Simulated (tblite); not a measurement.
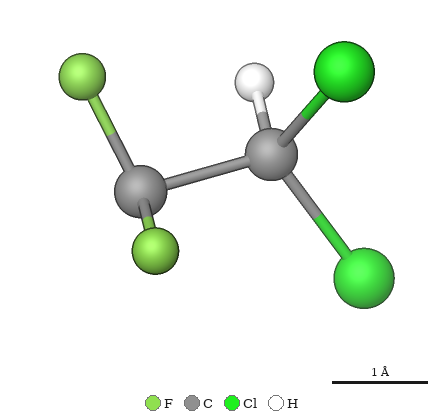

Starting structure of C$_{2}$HCl$_{2}$F$_{2}$ (multiplicity 2). The picture is a ball-and-stick view, seen from a free direction.

These are results of tblite 0.8.0, GFN2-xTB geometry optimisation, gas phase, not measurements.

```xyz
7

F    -1.4626    1.0702   -0.1520
C    -0.7404    0.0100   -0.6907
F    -1.4151   -1.1270   -0.2139
C     0.6119    0.0812   -0.0040
Cl    0.2402   -0.1100    1.7542
Cl    1.8099   -1.0436   -0.5793
H     0.9594    1.1241   -0.1413
```

> Predict the outcome.

The atom that moves furthest after the best rigid fit is Cl5 (0.37 Å). By element the largest moves are Cl 0.37 Å, F 0.30 Å, C 0.22 Å, H 0.06 Å. Near-neighbour distances that change, for instance: C2–F3 1.405 → 1.324 Å, C2–C4 1.518 → 1.446 Å, C4–Cl5 1.807 → 1.873 Å, F1–C2 1.391 → 1.330 Å. Bond angles that change, for instance: F1–C2–C4 104.6° → 119.4°, F3–C2–C4 108.2° → 122.2°, F1–C2–F3 103.6° → 110.9°. Over 24 geometry steps the energy falls by 0.562 eV.

History of the run:

```csv
step,"E − E(0), eV"
0,0.0000
1,-0.2223
2,-0.3094
3,-0.3598
4,-0.4098
5,-0.4389
6,-0.4763
7,-0.5046
8,-0.5269
9,-0.5396
10,-0.5472
11,-0.5522
12,-0.5566
13,-0.5595
14,-0.5610
15,-0.5615
16,-0.5617
17,-0.5619
18,-0.5620
19,-0.5620
20,-0.5621
21,-0.5621
22,-0.5621
23,-0.5621
24,-0.5621
```

Final geometry:

```xyz
7

F    -1.5853    1.0474   -0.4236
C    -0.7577    0.0069   -0.4753
F    -1.4297   -1.1333   -0.4508
C     0.5735    0.1295    0.0756
Cl    0.5599   -0.0946    1.9352
Cl    1.6663   -1.0813   -0.6039
H     0.9762    1.1302   -0.0842
```

The end point in the same view:

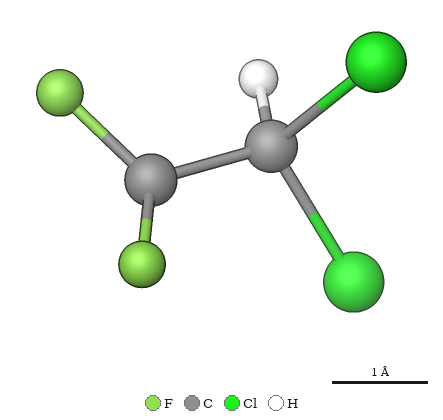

Timing: the GFN2-xTB geometry optimisation behind this (7 atoms in its input) took 0.1 s on one thread of Arm Neoverse V2, with a peak memory of 0.18 GiB. The host was shared, so the time is rough.
